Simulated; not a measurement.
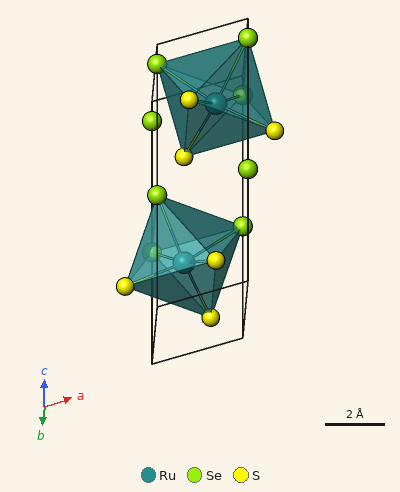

The input geometry (polyhedral view of the cell of the calculation, seen at an oblique angle; polyhedra are completed across the faces of the cell).

## RuSeS: geometry relaxation (part 1 of 2)

RuSeS (6 atoms in the cell), computed with DFT, r2SCAN+rVV10, plane waves, PAW, no spin polarisation.

The structure was built on a prototype by a generator; it need not be a known phase. The geometry comes from this level: PBEsol.

**Input file**
```yaml
crystal:
  lattice:
    - [3.4794481647, 3.0e-09, 0.0]
    - [-1.7397240849, 3.0132905003, 0.0]
    - [0.0, 0.0, 10.81981831]
  atoms:
    - { symbol: Ru, position: [0.3333333333, 0.6666666667, 0.281075351] }
    - { symbol: Ru, position: [0.6666666667, 0.3333333333, 0.781075351] }
    - { symbol: Se, position: [0.0, 0.0, -0.0741175976] }
    - { symbol: Se, position: [0.0, 0.0, 0.4258824024] }
    - { symbol: S, position: [0.3333333333, 0.6666666667, 0.6838432467] }
    - { symbol: S, position: [0.6666666667, 0.3333333333, 0.1838432467] }
kpoints:
  mp_grid: { grid: [12, 12, 2] }
hamiltonian:
  xc: r2scan
  dispersion: rvv10
scf:
  occupations: { method: fermi_dirac, width: 0.03 }
relax:
  f_tol: 0.01
  cell: {}
  max_steps: 120
output:
  write_density: true
  write_potential: true
  elf: true
  volumetric_format: npy
```

Machine: 2 threads of Intel Xeon @ 2.50GHz (Skylake/Cascade Lake), 189 GiB of memory available, shared host.

Launch command:
```bash
dft run input.yaml --threads 2 --pin off --max-ram 2211MiB --backend cpu --events-out ev --progress --plain --runs-dir out
```

**Output**
```
Engine: dft, x86_64-unknown-linux-gnu
Pseudopotentials: kind: paw
Pseudopotential: Ru, paw, valence charge 16, recommended cutoff 500 eV (meta_gga), Ru.paw
Pseudopotential: Se, paw, valence charge 16, recommended cutoff 500 eV (meta_gga), Se.paw
Pseudopotential: S, paw, valence charge 6, recommended cutoff 500 eV (meta_gga), S.paw
Functional definition: r2SCAN+rVV10
  parameter k0 = 0.174
  parameter k1 = 0.065
  parameter a1 = 4.9479
  exchange = r2scan_x(k0 = k0, k1 = k1, a1 = a1)
  correlation = r2scan_c + rvv10(11.95, 0.0093)
Crystal: 6 atoms, lattice volume = 113.441 Å³
Basis set: ecut = 500 eV, 2895 PW (Γ), exchange–correlation on 120×120×360 points (64 copies of the dense FFT grid, shifted against one another)
Bands: 46, of which v1, the nominal top of the filled ones, is band 38 counted from 1 (37 counted from 0)
Symmetry: 12 space group operations
Space group: P63mc (ITA 186), of the structure as read, at distance tolerance 4.8e-5 Å
k-points: 38 of 288
Non-local potential: Ru, projectors of the file, l = 0: 3, l = 1: 2, l = 2: 2, l = 3: 1
Non-local potential: Se, projectors of the file, l = 0: 2, l = 1: 2, l = 2: 3, l = 3: 1
Non-local potential: S, projectors of the file, l = 0: 2, l = 1: 2, l = 2: 2
PAW form: soft (Blöchl's): semilocal exchange-correlation on the pseudo side does not see the compensation charge
rVV10 density: all electrons in the spheres
PAW frozen core: Ru, regenerated for the run's functional (the file was generated under x = pbe(κ = 0.804, μ = 0.2195149727645171), c = pbe(β = 0.06672455060314922))
PAW frozen core: Se, regenerated for the run's functional (the file was generated under x = pbe(κ = 0.804, μ = 0.2195149727645171), c = pbe(β = 0.06672455060314922))
PAW frozen core: S, regenerated for the run's functional (the file was generated under x = pbe(κ = 0.804, μ = 0.2195149727645171), c = pbe(β = 0.06672455060314922))
PAW one-centre angular grid: Ru, 590 points (default); XC on 160 Gauss nodes
PAW one-centre angular grid: Se, 590 points (default); XC on 160 Gauss nodes
PAW one-centre angular grid: S, 302 points (default); XC on 160 Gauss nodes
Initial density: superposition of atomic densities (neutral atoms: chi_scale 0, normalization atom), corrected by the library's trained network
Initial wavefunctions: pseudopotential atomic-orbital guess
Functional: x = r2scan, c = r2scan + rvv10(b = 11.95, C = 0.0093); τ floored in thin density (d = 2e-4 eV/Å³)
SCF iter   1: F=—  HF=-24543.871867 eV  |F-HF|=—  |Δ(HF+E_count)|=         —  Δρ=1.16e-2  dr2=1.16e-1  dr2_τ=9.91e-2  ethr=1.77e-3  ⟨swp⟩=6.1  Hψ=6579  notcnv=0
preconditioner: auto → LDOS  [metal: Δε(μ)=0.022 eV  Ē_g=8.739 eV  σ=0.030 eV  W_gap=0.17  n_scr=38 (ndim 8)  ℏωp=22.0 eV  f_vac=0.024  D(μ)=4.92/eV (n_scr^D=50)  β→1.0]
SCF iter   2: F=—  HF=-24543.947111 eV  |F-HF|=—  |Δ(HF+E_count)|=   7.52e-2  Δρ=4.10e-3  dr2=1.80e-2  dr2_τ=4.24e-3  ethr=1.52e-4  ⟨swp⟩=3.3  Hψ=3746  notcnv=0  defer=76
SCF iter   3: F=—  HF=-24543.942880 eV  |F-HF|=—  |Δ(HF+E_count)|=   4.23e-3  Δρ=2.05e-3  dr2=6.43e-3  dr2_τ=4.50e-4  ethr=2.37e-5  ⟨swp⟩=2.0  Hψ=3319  notcnv=0  defer=76
SCF iter   4: F=—  HF=-24543.942121 eV  |F-HF|=—  |Δ(HF+E_count)|=   7.59e-4  Δρ=8.64e-4  dr2=1.44e-3  dr2_τ=9.83e-6  ethr=8.46e-6  ⟨swp⟩=2.5  Hψ=2161  notcnv=0  defer=76
SCF iter   5: F=—  HF=-24543.941934 eV  |F-HF|=—  |Δ(HF+E_count)|=   1.87e-4  Δρ=2.75e-4  dr2=1.49e-4  dr2_τ=1.51e-6  ethr=1.89e-6  ⟨swp⟩=2.2  Hψ=2164  notcnv=0  defer=76
SCF iter   6: F=—  HF=-24543.941910 eV  |F-HF|=—  |Δ(HF+E_count)|=   2.44e-5  Δρ=7.53e-5  dr2=1.12e-5  dr2_τ=2.81e-7  ethr=1.96e-7  ⟨swp⟩=2.0  Hψ=2259  notcnv=0  defer=76
SCF iter   7: F=—  HF=-24543.941908 eV  |F-HF|=—  |Δ(HF+E_count)|=   1.90e-6  Δρ=1.59e-5  dr2=4.45e-7  dr2_τ=3.96e-8  ethr=1.47e-8  ⟨swp⟩=2.9  Hψ=3109  notcnv=0  defer=76
SCF iter   8: F=-24543.941908 eV  HF=-24543.941908 eV  |F-HF|=8.13e-9  |Δ(HF+E_count)|=   5.60e-8  Δρ=3.34e-6  dr2=8.14e-9  dr2_τ=8.90e-10  ethr=1.32e-10  ⟨swp⟩=9.0  Hψ=10967  notcnv=0
SCF 1 converged in 8 iterations: F = -24543.941908 eV  dr2 = 8.14e-9
  greatest PAW one-centre occupation: 1.000 electrons in one spin orbital (limit 2), on the Se atom at site 3 (counted from 0), in its partial waves of l = 2
relax step   1: F+E_penalty+E_count = -24543.94190793 eV  Δ(F+E_penalty+E_count) = +0.000e0 eV  max|allowed force component| = 1.866e-1 eV/Å  Δτ_max = 0.0000 Å  P = +2.222 GPa  Ω = 113.441 Å³  (8 SCF iters, dr2 threshold 1.00e-7 eV, accepted)
Crystal: 6 atoms, lattice volume = 118.129 Å³
Basis set: ecut = 500 eV, 2993 PW (Γ), exchange–correlation on 120×120×360 points (64 copies of the dense FFT grid, shifted against one another)
rVV10 density: all electrons in the spheres
Initial density: handed on by an earlier stage of this run
Initial wavefunctions: those handed on with the density
iter 1 solved again at ethr=4.88e-5 eV; its pass at ethr=3.10e-3 eV (dr2=3.71e-2 eV) is discarded
SCF iter   1: F=—  HF=-24543.820265 eV  |F-HF|=—  |Δ(HF+E_count)|=         —  Δρ=3.55e-3  dr2=3.64e-2  dr2_τ=1.09e-1  ethr=4.88e-5  ⟨swp⟩=2.1  Hψ=9429  notcnv=0
preconditioner: auto → LDOS  [metal: Δε(μ)=0.022 eV  Ē_g=8.558 eV  σ=0.030 eV  W_gap=0.18  n_scr=38 (ndim 8)  ℏωp=21.6 eV  f_vac=0.035  D(μ)=5.46/eV (n_scr^D=52)  β→1.0]
SCF iter   2: F=—  HF=-24543.953865 eV  |F-HF|=—  |Δ(HF+E_count)|=   1.34e-1  Δρ=2.52e-3  dr2=1.08e-2  dr2_τ=5.70e-4  ethr=4.79e-5  ⟨swp⟩=3.1  Hψ=3580  notcnv=0
SCF iter   3: F=—  HF=-24543.951772 eV  |F-HF|=—  |Δ(HF+E_count)|=   2.09e-3  Δρ=7.76e-4  dr2=8.85e-4  dr2_τ=6.60e-5  ethr=1.42e-5  ⟨swp⟩=2.0  Hψ=2668  notcnv=0
SCF iter   4: F=—  HF=-24543.951733 eV  |F-HF|=—  |Δ(HF+E_count)|=   3.84e-5  Δρ=2.93e-4  dr2=1.41e-4  dr2_τ=1.74e-5  ethr=1.16e-6  ⟨swp⟩=2.0  Hψ=2509  notcnv=0
SCF iter   5: F=—  HF=-24543.951719 eV  |F-HF|=—  |Δ(HF+E_count)|=   1.44e-5  Δρ=8.59e-5  dr2=9.64e-6  dr2_τ=5.61e-7  ethr=1.86e-7  ⟨swp⟩=2.1  Hψ=2498  notcnv=0
SCF iter   6: F=—  HF=-24543.951718 eV  |F-HF|=—  |Δ(HF+E_count)|=   7.85e-7  Δρ=2.17e-5  dr2=7.93e-7  dr2_τ=4.50e-8  ethr=1.27e-8  ⟨swp⟩=2.1  Hψ=2631  notcnv=0
SCF iter   7: F=-24543.951718 eV  HF=-24543.951718 eV  |F-HF|=4.11e-8  |Δ(HF+E_count)|=   4.76e-8  Δρ=6.36e-6  dr2=6.32e-8  dr2_τ=1.52e-9  ethr=7.89e-10  ⟨swp⟩=8.9  Hψ=11876  notcnv=0
SCF 2 converged in 7 iterations: F = -24543.951718 eV  dr2 = 6.32e-8
  greatest PAW one-centre occupation: 1.000 electrons in one spin orbital (limit 2), on the Se atom at site 2 (counted from 0), in its partial waves of l = 2
relax step   2: F+E_penalty+E_count = -24543.95171782 eV  Δ(F+E_penalty+E_count) = -9.810e-3 eV  max|allowed force component| = 4.509e-2 eV/Å  Δτ_max = 0.0318 Å  P = -0.762 GPa  Ω = 118.129 Å³  energy of the carried Pulay correction = -1.178e-3 eV  (7 SCF iters, dr2 threshold 6.00e-7 eV, accepted)
Crystal: 6 atoms, lattice volume = 116.332 Å³
Basis set: ecut = 500 eV, 2943 PW (Γ), exchange–correlation on 120×120×360 points (64 copies of the dense FFT grid, shifted against one another)
rVV10 density: all electrons in the spheres
iter 1 solved again at ethr=7.05e-6 eV; its pass at ethr=3.10e-3 eV (dr2=5.36e-3 eV) is discarded
SCF iter   1: F=—  HF=-24543.939361 eV  |F-HF|=—  |Δ(HF+E_count)|=         —  Δρ=1.59e-3  dr2=6.02e-3  dr2_τ=1.66e-2  ethr=7.05e-6  ⟨swp⟩=2.5  Hψ=8811  notcnv=0
preconditioner: auto → LDOS  [metal: Δε(μ)=0.058 eV  Ē_g=8.621 eV  σ=0.030 eV  W_gap=0.44  n_scr=38 (ndim 8)  ℏωp=21.8 eV  f_vac=0.024  D(μ)=5.30/eV (n_scr^D=52)  β→1.0]
SCF iter   2: F=—  HF=-24543.956248 eV  |F-HF|=—  |Δ(HF+E_count)|=   1.69e-2  Δρ=9.91e-4  dr2=1.87e-3  dr2_τ=8.19e-5  ethr=7.05e-6  ⟨swp⟩=2.1  Hψ=3486  notcnv=0
SCF iter   3: F=—  HF=-24543.955896 eV  |F-HF|=—  |Δ(HF+E_count)|=   3.52e-4  Δρ=3.15e-4  dr2=1.51e-4  dr2_τ=1.08e-5  ethr=2.46e-6  ⟨swp⟩=2.0  Hψ=2596  notcnv=0
SCF iter   4: F=—  HF=-24543.955889 eV  |F-HF|=—  |Δ(HF+E_count)|=   7.55e-6  Δρ=1.14e-4  dr2=2.16e-5  dr2_τ=3.93e-6  ethr=1.99e-7  ⟨swp⟩=2.0  Hψ=2508  notcnv=0
SCF iter   5: F=—  HF=-24543.955886 eV  |F-HF|=—  |Δ(HF+E_count)|=   2.52e-6  Δρ=3.22e-5  dr2=1.34e-6  dr2_τ=8.88e-8  ethr=2.84e-8  ⟨swp⟩=2.0  Hψ=2354  notcnv=0
SCF iter   6: F=-24543.955886 eV  HF=-24543.955886 eV  |F-HF|=1.10e-7  |Δ(HF+E_count)|=   1.84e-7  Δρ=9.18e-6  dr2=1.53e-7  dr2_τ=5.44e-9  ethr=7.89e-10  ⟨swp⟩=9.0  Hψ=12691  notcnv=0
SCF 3 converged in 6 iterations: F = -24543.955886 eV  dr2 = 1.53e-7
  Residual-converged pass: ⟨swp⟩=1.0  Hψ=1900  notcnv=0  max |occ|·‖R‖ = 7.0e-9 eV (tolerance 1.0e-8 eV)  dr2=1.53e-7  dr2_τ=5.44e-9  dr2_onsite=3.43e-9  max |Δocc| = 3.8e-11
relax step   3: F+E_penalty+E_count = -24543.95588592 eV  Δ(F+E_penalty+E_count) = -4.168e-3 eV  max|allowed force component| = 2.050e-2 eV/Å  Δτ_max = 0.0180 Å  P = -0.142 GPa  Ω = 116.332 Å³  energy of the carried Pulay correction = -7.318e-4 eV  (6 SCF iters, dr2 threshold 6.00e-7 eV, accepted)
Crystal: 6 atoms, lattice volume = 116.302 Å³
rVV10 density: all electrons in the spheres
iter 1 solved again at ethr=2.51e-8 eV; its pass at ethr=3.10e-3 eV (dr2=1.91e-5 eV) is discarded
SCF iter   1: F=—  HF=-24543.955805 eV  |F-HF|=—  |Δ(HF+E_count)|=         —  Δρ=2.06e-4  dr2=1.80e-5  dr2_τ=2.35e-4  ethr=2.51e-8  ⟨swp⟩=3.0  Hψ=7799  notcnv=0
preconditioner: auto → LDOS  [metal: Δε(μ)=0.054 eV  Ē_g=8.619 eV  σ=0.030 eV  W_gap=0.41  n_scr=38 (ndim 8)  ℏωp=21.8 eV  f_vac=0.026  D(μ)=5.28/eV (n_scr^D=50)  β→1.0]
SCF iter   2: F=—  HF=-24543.955960 eV  |F-HF|=—  |Δ(HF+E_count)|=   1.55e-4  Δρ=7.01e-5  dr2=4.01e-6  dr2_τ=1.49e-7  ethr=2.37e-8  ⟨swp⟩=2.0  Hψ=3207  notcnv=0
SCF iter   3: F=—  HF=-24543.955959 eV  |F-HF|=—  |Δ(HF+E_count)|=   4.59e-7  Δρ=1.79e-5  dr2=2.04e-7  dr2_τ=3.61e-8  ethr=5.28e-9  ⟨swp⟩=2.3  Hψ=2812  notcnv=0
SCF iter   4: F=-24543.955959 eV  HF=-24543.955959 eV  |F-HF|=2.65e-8  |Δ(HF+E_count)|=   9.72e-8  Δρ=5.15e-6  dr2=4.42e-8  dr2_τ=1.98e-9  ethr=8.21e-11  ⟨swp⟩=9.0  Hψ=11540  notcnv=0
SCF 4 converged in 4 iterations: F = -24543.955959 eV  dr2 = 4.42e-8
  Residual-converged pass: ⟨swp⟩=1.0  Hψ=1900  notcnv=0  max |occ|·‖R‖ = 7.1e-9 eV (tolerance 1.0e-8 eV)  dr2=4.42e-8  dr2_τ=1.98e-9  dr2_onsite=6.30e-9  max |Δocc| = 3.1e-11
relax step   4: F+E_penalty+E_count = -24543.95595912 eV  Δ(F+E_penalty+E_count) = -7.320e-5 eV  max|allowed force component| = 1.035e-2 eV/Å  Δτ_max = 0.0020 Å  P = +0.023 GPa  Ω = 116.302 Å³  energy of the carried Pulay correction = -7.244e-4 eV  (4 SCF iters, dr2 threshold 6.24e-8 eV, accepted)
Crystal: 6 atoms, lattice volume = 116.320 Å³
rVV10 density: all electrons in the spheres
iter 1 solved again at ethr=7.42e-9 eV; its pass at ethr=3.10e-3 eV (dr2=5.64e-6 eV) is discarded
SCF iter   1: F=—  HF=-24543.955908 eV  |F-HF|=—  |Δ(HF+E_count)|=         —  Δρ=1.35e-4  dr2=5.53e-6  dr2_τ=1.22e-4  ethr=7.42e-9  ⟨swp⟩=2.0  Hψ=7146  notcnv=0
preconditioner: auto → LDOS  [metal: Δε(μ)=0.055 eV  Ē_g=8.619 eV  σ=0.030 eV  W_gap=0.42  n_scr=38 (ndim 8)  ℏωp=21.8 eV  f_vac=0.026  D(μ)=5.28/eV (n_scr^D=50)  β→1.0]
SCF iter   2: F=—  HF=-24543.955969 eV  |F-HF|=—  |Δ(HF+E_count)|=   6.10e-5  Δρ=4.33e-5  dr2=1.46e-6  dr2_τ=7.70e-8  ethr=7.28e-9  ⟨swp⟩=2.0  Hψ=3204  notcnv=0
SCF iter   3: F=—  HF=-24543.955969 eV  |F-HF|=—  |Δ(HF+E_count)|=   1.63e-7  Δρ=1.24e-5  dr2=7.59e-8  dr2_τ=1.11e-8  ethr=1.92e-9  ⟨swp⟩=2.0  Hψ=2368  notcnv=0
SCF iter   4: F=—  HF=-24543.955969 eV  |F-HF|=—  |Δ(HF+E_count)|=   3.26e-8  Δρ=4.59e-6  dr2=3.31e-8  dr2_τ=2.03e-9  ethr=9.99e-11  ⟨swp⟩=2.0  Hψ=3197  notcnv=0
SCF iter   5: F=-24543.955969 eV  HF=-24543.955969 eV  |F-HF|=1.30e-9  |Δ(HF+E_count)|=   9.14e-9  Δρ=9.76e-7  dr2=1.84e-9  dr2_τ=4.52e-11  ethr=8.80e-12  ⟨swp⟩=5.6  Hψ=11328  notcnv=0
SCF 5 converged in 5 iterations: F = -24543.955969 eV  dr2 = 1.84e-9
relax step   5: F+E_penalty+E_count = -24543.95596860 eV  Δ(F+E_penalty+E_count) = -9.477e-6 eV  max|allowed force component| = 2.990e-3 eV/Å  Δτ_max = 0.0007 Å  P = +0.013 GPa  Ω = 116.320 Å³  energy of the carried Pulay correction = -7.288e-4 eV  (5 SCF iters, dr2 threshold 6.69e-9 eV, accepted)
rVV10 density: all electrons in the spheres
Initial wavefunctions: pseudopotential atomic-orbital guess (no wavefunctions were taken with the density)
iter 1 solved again at ethr=1.43e-7 eV; its pass at ethr=3.10e-3 eV (dr2=1.09e-4 eV) is discarded
SCF iter   1: F=—  HF=-24543.956697 eV  |F-HF|=—  |Δ(HF+E_count)|=         —  Δρ=7.10e-5  dr2=4.37e-7  dr2_τ=3.64e-6  ethr=1.43e-7  ⟨swp⟩=3.4  Hψ=11688  notcnv=0
SCF iter   2: F=—  HF=-24543.956717 eV  |F-HF|=—  |Δ(HF+E_count)|=   2.01e-5  Δρ=6.60e-6  dr2=2.30e-8  dr2_τ=4.97e-9  ethr=5.75e-10  ⟨swp⟩=2.0  Hψ=3204  notcnv=0
SCF iter   3: F=—  HF=-24543.956717 eV  |F-HF|=—  |Δ(HF+E_count)|=   7.16e-9  Δρ=1.83e-6  dr2=2.63e-9  dr2_τ=5.58e-10  ethr=3.03e-11  ⟨swp⟩=2.0  Hψ=3196  notcnv=0
SCF iter   4: F=—  HF=-24543.956717 eV  |F-HF|=—  |Δ(HF+E_count)|=  8.40e-10  Δρ=4.03e-7  dr2=2.05e-10  dr2_τ=1.38e-11  ethr=3.46e-12  ⟨swp⟩=2.0  Hψ=3134  notcnv=0
SCF iter   5: F=-24543.956717 eV  HF=-24543.956717 eV  |F-HF|=0.00e0  |Δ(HF+E_count)|=  1.46e-11  Δρ=9.55e-8  dr2=1.23e-11  dr2_τ=1.36e-12  ethr=1.00e-12  ⟨swp⟩=6.1  Hψ=8399  notcnv=0
SCF 6 converged in 5 iterations: F = -24543.956717 eV  dr2 = 1.23e-11
relax step   6: F+E_penalty+E_count = -24543.95671673 eV  Δ(F+E_penalty+E_count) = -7.481e-4 eV  max|allowed force component| = 3.001e-3 eV/Å  Δτ_max = 0.0000 Å  P = +0.016 GPa  Ω = 116.320 Å³  stress off target by 1.64e-2 GPa  SCF on the basis re-selected at this cell (its energy is not comparable with the rows above)  (5 SCF iters)
```

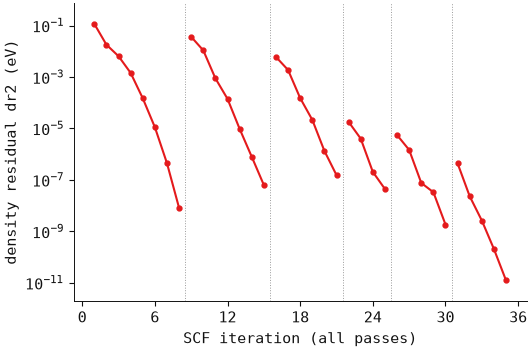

Convergence of the self-consistent field: density residual dr2 against the SCF iteration. The dotted lines part the SCF passes of the relaxation: geometry steps, rejected trials and re-solves on a re-selected basis. The 6 passes take 4 to 8 iterations each, 35 in all.

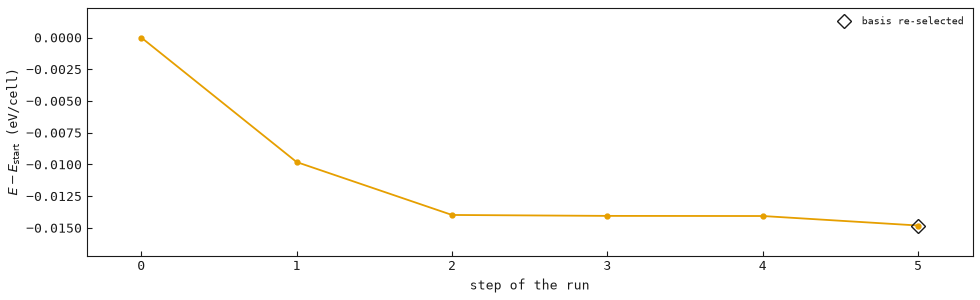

Progress of the relaxation, step by step (the first geometry is step 0 here and step 1 in the log).

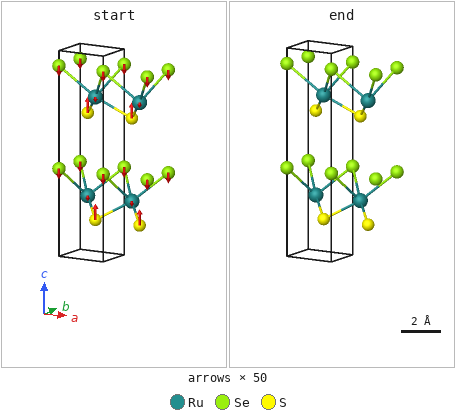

Before (left) and after (right) the relaxation, at one scale (ball-and-stick view of the cell of the calculation, repeated 2 × 1 × 1, seen slightly off an axis). The red arrows give the displacements (without the part carried along by the change of the cell), magnified 50 times. The largest moves relative to the cell, 0.017 Å, are those of S5 and S6. Largest moves by element: S 0.017 Å, Se 0.011 Å, Ru 0.006 Å. The drawn cell changes as follows: a = b 3.479 → 3.501 Å (+0.6 %), c 10.820 → 10.960 Å (+1.3 %); the volume changes by +2.5 %. Distances before and after: Ru1–Se4 2.548 → 2.566 Å, Ru1–S6 2.268 → 2.274 Å. The space group stays P6_3mc (No. 186). The energy falls by 14.1 meV per cell of the calculation in 4 geometry steps. Largest force component: 0.19 eV/Å at the start, 0.003 eV/Å at the end. Pressure: 2.22 GPa at the start and 0.02 GPa at the end. A last SCF at the same geometry on a re-selected plane-wave basis shifts the energy by −0.7 meV per cell of the calculation. (Atoms are counted from 1 in the order of the input.)

The r2SCAN+rVV10 relaxation behind this (6 atoms in its input) took 4.8 min of wall time on 2 threads of Intel Xeon at 2.5 GHz (Skylake/Cascade Lake). The machine was shared with other jobs. The program was a development build.
